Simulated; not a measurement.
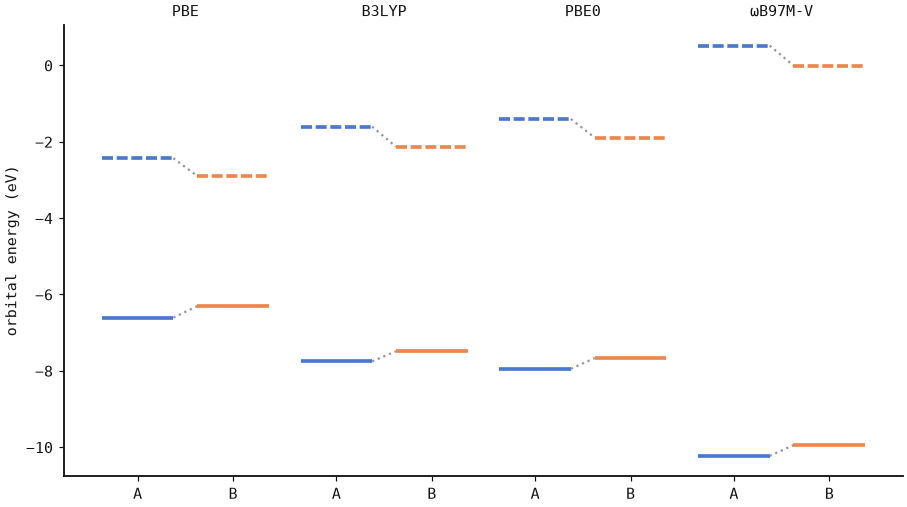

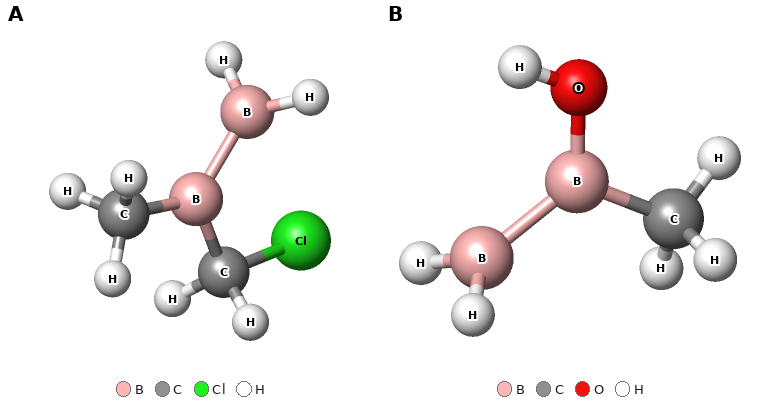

One change: A, C₂H₇B₂Cl (SMILES BB(C)CCl), becomes B, CH₆B₂O (SMILES BB(C)O). CH₂Cl (bound through C) on B is replaced by OH. HOMO (solid) and LUMO (dashed) computed in def2-TZVPP at PBE0-D4/def2-TZVP geometries, both minima by their frequencies, gas phase. Empty levels above zero depend strongly on the basis.

What does the change do to HOMO and LUMO?

Answer. PBE: the HOMO rises by 0.30 eV, the LUMO falls by 0.47 eV, and the separation goes from 4.18 to 3.41 eV. B3LYP: the HOMO rises by 0.27 eV, the LUMO falls by 0.53 eV, and the separation goes from 6.15 to 5.36 eV. PBE0: the HOMO rises by 0.28 eV, the LUMO falls by 0.49 eV, and the separation goes from 6.55 to 5.77 eV. ωB97M-V: the HOMO rises by 0.28 eV, the LUMO falls by 0.52 eV, and the separation goes from 10.75 to 9.94 eV.

Do the functionals agree on the effect?

Answer. They agree on the direction for both levels; the HOMO shift lies between 0.27 and 0.30 eV and the LUMO shift between −0.53 and −0.47 eV, while the separations themselves differ by up to 6.6 eV between functionals.

Caveats: one conformer of each flexible molecule.
